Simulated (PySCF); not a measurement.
```yaml
atoms:
  - { symbol: In, position_ang: [0.3153, 0.1702, 1.6366] }
  - { symbol: C, position_ang: [2.2787, 0.7513, 2.3486] }
  - { symbol: C, position_ang: [-1.5455, -0.2897, 2.6446] }
  - { symbol: N, position_ang: [0.6417, -1.3953, 0.0625] }
  - { symbol: C, position_ang: [-0.1721, -2.6023, 0.1411] }
  - { symbol: In, position_ang: [0.2504, -0.0099, -1.6604] }
  - { symbol: C, position_ang: [2.1813, 0.4781, -2.5186] }
  - { symbol: C, position_ang: [-1.6521, -0.5921, -2.5166] }
  - { symbol: N, position_ang: [-0.1658, 1.5314, -0.0835] }
  - { symbol: C, position_ang: [-1.4830, 2.1557, -0.0907] }
  - { symbol: H, position_ang: [2.9658, 0.8775, 1.4976] }
  - { symbol: H, position_ang: [2.6988, -0.0116, 3.0212] }
  - { symbol: H, position_ang: [2.2347, 1.7022, 2.9006] }
  - { symbol: H, position_ang: [-1.4151, -1.1258, 3.3477] }
  - { symbol: H, position_ang: [-1.9092, 0.5790, 3.2135] }
  - { symbol: H, position_ang: [-2.3179, -0.5717, 1.9132] }
  - { symbol: H, position_ang: [1.6280, -1.6582, 0.0602] }
  - { symbol: H, position_ang: [-1.2406, -2.3365, 0.1327] }
  - { symbol: H, position_ang: [-0.0076, -3.2867, -0.7110] }
  - { symbol: H, position_ang: [0.0053, -3.1809, 1.0660] }
  - { symbol: H, position_ang: [2.8956, 0.7321, -1.7203] }
  - { symbol: H, position_ang: [2.1052, 1.3382, -3.2008] }
  - { symbol: H, position_ang: [2.5867, -0.3716, -3.0882] }
  - { symbol: H, position_ang: [-1.5697, -1.5624, -3.0289] }
  - { symbol: H, position_ang: [-2.4115, -0.6853, -1.7254] }
  - { symbol: H, position_ang: [-2.0057, 0.1501, -3.2475] }
  - { symbol: H, position_ang: [0.5484, 2.2588, -0.1317] }
  - { symbol: H, position_ang: [-1.6736, 2.7449, -1.0061] }
  - { symbol: H, position_ang: [-1.6445, 2.8270, 0.7723] }
  - { symbol: H, position_ang: [-2.2657, 1.3829, -0.0419] }
```

Geometry: PBE0-D3(BJ)/def2-SVP; core potentials replace the inner electrons of In.

Computed with PySCF 2.14.0, CAM-B3LYP/def2-SVPD, SCF density, gas phase, scalar-relativistic core potentials on the heavy atoms.

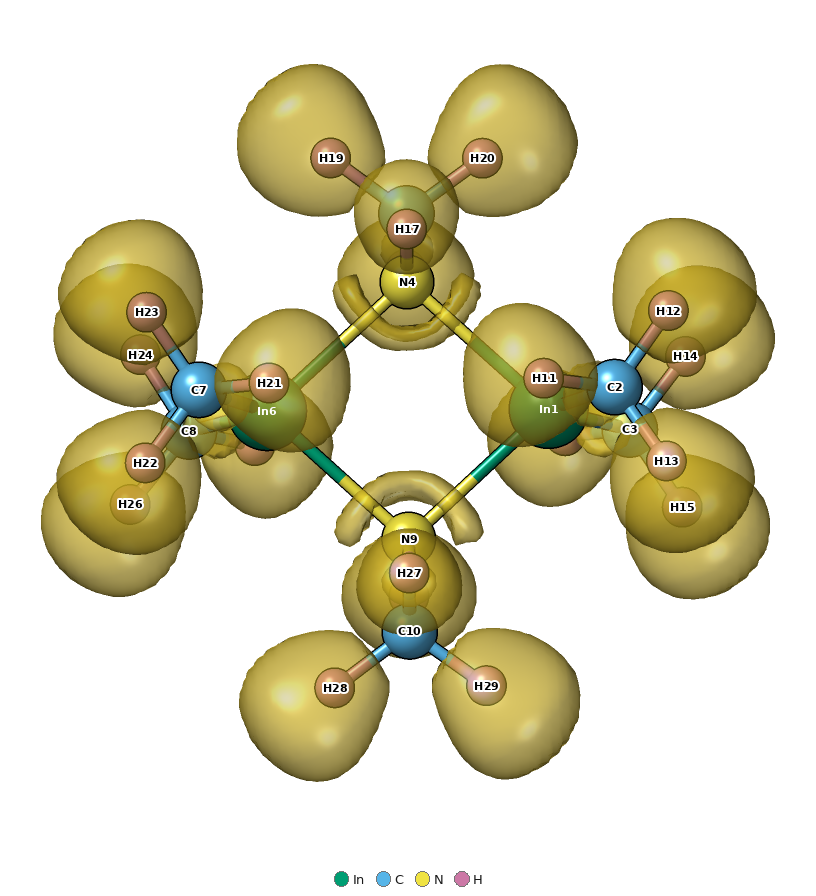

C₆H₂₀In₂N₂ ((Me2In-mu-NHMe)2). Isosurface of the ELF at 0.85 (yellow), seen from one side. Core shells and regions of very low density are left out.

Q: Describe the localisation domains.

A: The ELF exceeds this value in two regions between bonded C–N atoms (shared pairs), 20 regions around hydrogen nuclei, four lobes of the valence shell of C pointing towards In (polar bonds) and two regions wrapped around N (the valence shell of each).

Values along some short contacts:
C–N (1.46 Å): the ELF peaks at about 0.95 between the atoms: a shared electron pair. C–In (2.17 Å): the ELF peaks at about 0.90 in the valence shell of C, 0.7 Å from its nucleus, and drops to about 0.15 between the two atoms.

The TDDFT CAM-B3LYP/def2-SVPD run behind this (30 atoms in its input) took 2.4 min on 2 threads of Intel Xeon 6975P-C, with a peak memory of 3.9 GiB. The host was shared with other jobs.
